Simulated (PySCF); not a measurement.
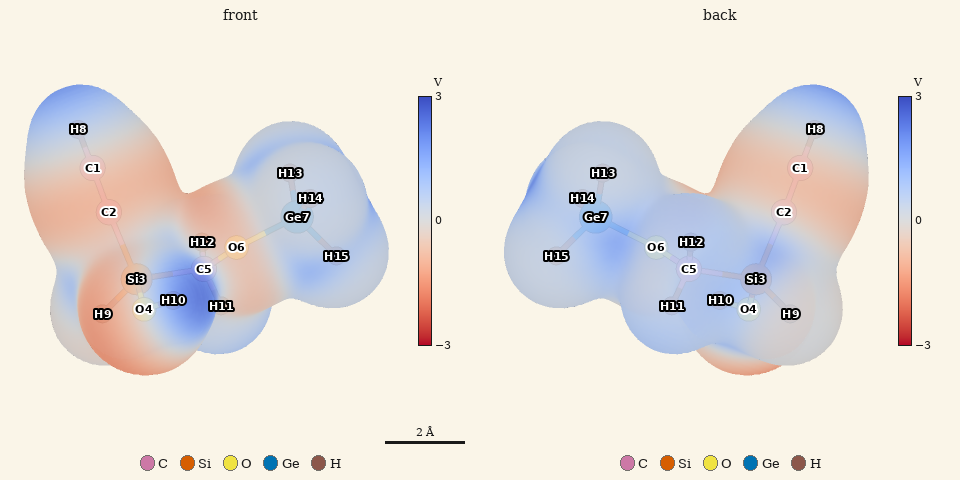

C$_{3}$H$_{8}$GeO$_{2}$Si. The electrostatic potential painted on the density surface at 0.002 e/bohr³, seen from the front and from behind; red is negative and blue positive.

Geometry: GFN2-xTB.

Level of theory: wB97X-D/def2-SVPD, SCF density, gas phase (PySCF).

Input

```
{"job": {"kind": "uv", "xc": "wB97X-D", "basis": "def2-SVPD", "nstates": 8, "ntriplets": 3}, "charge": 0, "multiplicity": 1}
C     -1.852521     2.646685    -0.310906
C     -1.819413     1.450509    -0.428273
Si    -1.693267    -0.393366    -0.601086
O     -2.091836    -1.162635     0.769489
C      0.139713    -0.737299    -1.019865
O      0.849430    -0.496804     0.201656
Ge     2.580486    -0.292755     0.300682
H     -1.889932     3.693289    -0.205585
H     -2.609901    -0.930894    -1.598490
H     -1.470611    -1.194468     1.494400
H      0.306745    -1.768616    -1.344778
H      0.510598    -0.087483    -1.816977
H      3.010403     0.805439    -0.631815
H      2.739023     0.045095     1.742589
H      3.286668    -1.568705    -0.078609
```

Run with:

```sh
OMP_NUM_THREADS=1 python probes_run.py task.json out
```

Question: Which sites attract a positive test charge, and which a negative one?

Answer: A positive charge is drawn to the negative regions and a negative charge to the positive ones. The most negative region (about −1.5 V, or −35 kcal/mol for a unit charge) lies over O4, the most positive (about +2.2 V, or +51 kcal/mol for a unit charge) over H10. O4 is a likely acceptor of a hydrogen bond.

Timing: the TDDFT wB97X-D/def2-SVPD run behind this (15 atoms in its input) needed 83 s (wall time) on one thread of Arm Neoverse V1, with a peak memory of 0.99 GiB. The host was shared with other jobs.
